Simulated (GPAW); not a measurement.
# Eigenchannels: carbon nanotube (3, 3); one C replaced by O

The transmission of a carbon nanotube (3, 3); one C replaced by O is taken apart here into eigenchannels, independent ways through the junction (PBE in GPAW). They are numbered by size at each energy, so that one number can stand for different waves at different energies. At some energies further channels pass something, which are left out here. The atoms stand where they were built, without relaxation. Both spins are treated alike.

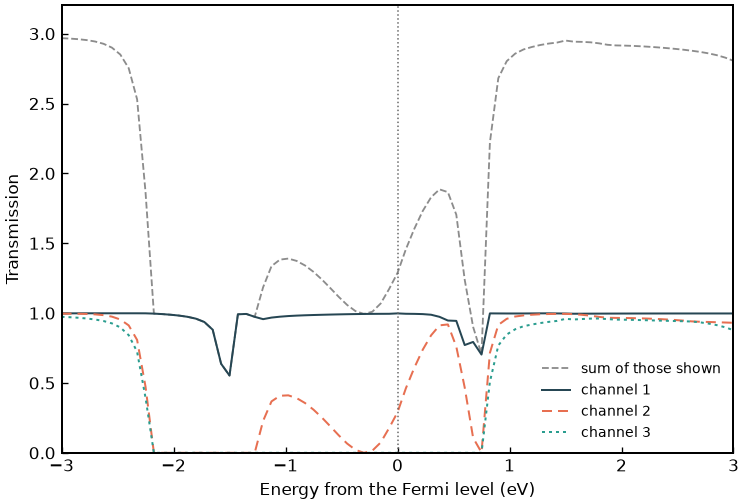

At the Fermi level channel 1, channel 2 and channel 3 pass 1.00, 0.29 and 0.00 of an electron wave for each spin; at low temperature one of them carries about 80 % of the current.

Values given without a source come from calculations.

Cost of the run (GPAW, transmission, PBE, LCAO, C143O, 144 atoms, k-mesh 1×1×3, basis szp(dzp), transverse mesh 1×1): 24 min of wall time on 1 thread of Arm Neoverse V1, shared host.
